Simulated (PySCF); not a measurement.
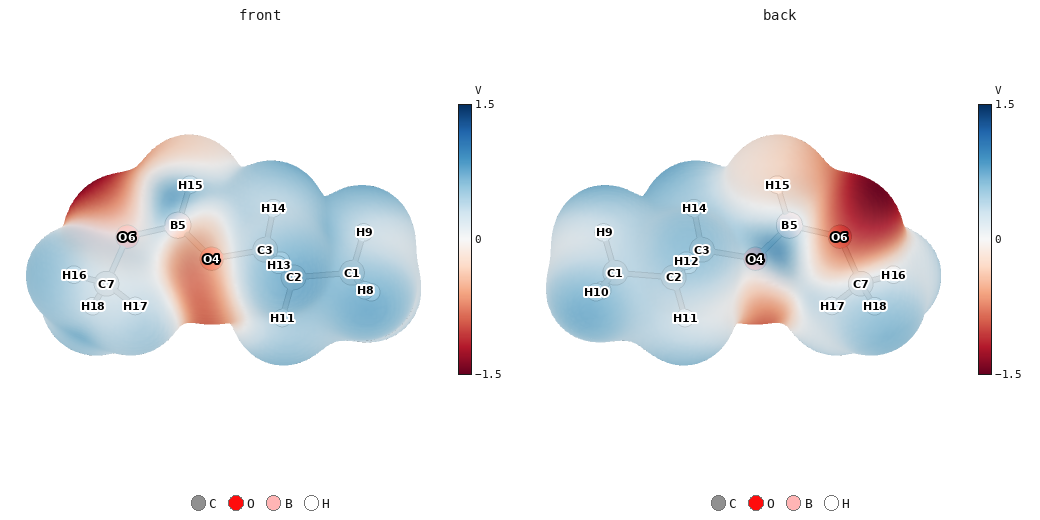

C4H11BO2 (SMILES CCCOBOC). The electrostatic potential painted on the density surface at 0.002 e/bohr³, seen from the front and from behind; red is negative and blue positive.

Geometry: GFN2-xTB.

Computed with B3LYP/def2-SVPD, SCF density, gas phase in PySCF.

```xyz
18

C    -3.0245   -0.3736   -0.1878
C    -1.5217   -0.5451   -0.0119
C    -0.7397    0.5563   -0.7304
O     0.6441    0.3105   -0.6724
B     1.4669    0.8809    0.2398
O     2.7719    0.5725    0.2732
C     3.3641   -0.3600   -0.6061
H    -3.2948   -0.4240   -1.2403
H    -3.3478    0.5885    0.2030
H    -3.5589   -1.1583    0.3416
H    -1.2077   -1.5115   -0.4108
H    -1.2610   -0.5212    1.0484
H    -1.0169    0.5792   -1.7910
H    -0.9750    1.5313   -0.2844
H     1.1046    1.6783    1.0281
H     4.2397    0.1070   -1.0616
H     2.6647   -0.6716   -1.3826
H     3.6832   -1.2327   -0.0313
```

Question: Describe the electrostatic potential map.

Answer: The most negative region (about −1.5 V) lies over O6, the most positive (about +0.7 V) over the B and H atoms. O6 is a likely acceptor of a hydrogen bond.

Question: What dipole moment does the calculation give?

Answer: Its dipole moment is 1.70 D.

The TDDFT B3LYP/def2-SVPD run behind this (18 atoms in its input) needed 3 min on one thread of Intel Xeon at 2.5 GHz, with a peak memory of 0.95 GiB. The host was shared with other jobs.
